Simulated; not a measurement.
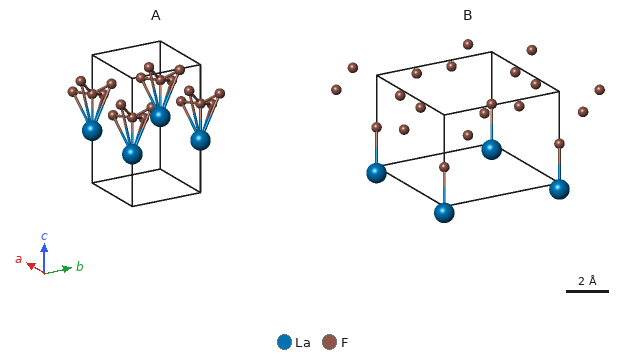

Two geometries of solid LaF5 (a generated structure, set up in P4mm) (coarse preliminary run), drawn at one scale. One is the start of a relaxation, the other its converged end. The picture is a ball-and-stick view of the cell of the calculation, seen from a free direction.

Theory: DFT PBE, scalar-relativistic, plane waves, PAW. Set-up: plane-wave cutoff 420 eV; k-point mesh 4 × 4 × 4; occupations gaussian; smearing width 0.1 eV; no spin polarisation; cell and atoms relaxed; force threshold 0.04 eV/Å; at most 70 steps.

Question: Which one is relaxed?

Answer: Structure B is the relaxed one. After 35 accepted moves (41 points after the start) the energy has fallen by 70.857 eV per cell of the calculation. Largest force component: 55 eV/Å at the start, 0.0079 eV/Å at the end. Pressure: 192.15 GPa at the start and 0.18 GPa at the end. The line search rejected the trial steps at points 13, 31 of the run. The SCF was repeated 4 times at an unchanged geometry on a basis and grid sized afresh for the cell, which shifted the energy by 1.968 eV per cell of the calculation at most. The largest move relative to the cell is that of the La atom, 2.23 Å along −c. Largest moves by element: La 2.23 Å, F 1.24 Å. Cell: a = b 3.792 → 6.404 Å (+68.9 %), c 6.539 → 4.674 Å (−28.5 %). Volume +103.8 %. Some distances before and after: F–La 2.444 → 5.178 Å, F–La 4.660 → 2.338 Å, F–La 4.475 → 2.235 Å, F–F 1.120 → 3.232 Å. New bonds form, among them: F–La (4.47 → 2.23 Å), F–La (4.66 → 2.34 Å). Bonds break, among them: F–F (1.12 → 3.23 Å), F–La (2.44 → 5.18 Å). The space group (tolerance 0.01 Å) goes from P4mm (No. 99) to P4/mmm (No. 123). Cost: 10 min on 1 thread of Intel(R) Xeon(R) Processor @ 2.50GHz (Skylake/Cascade Lake), with other jobs on the host, peak memory 0.44 GiB.

Limits of the set-up: the k-point mesh is coarse for a cell with partly filled bands.
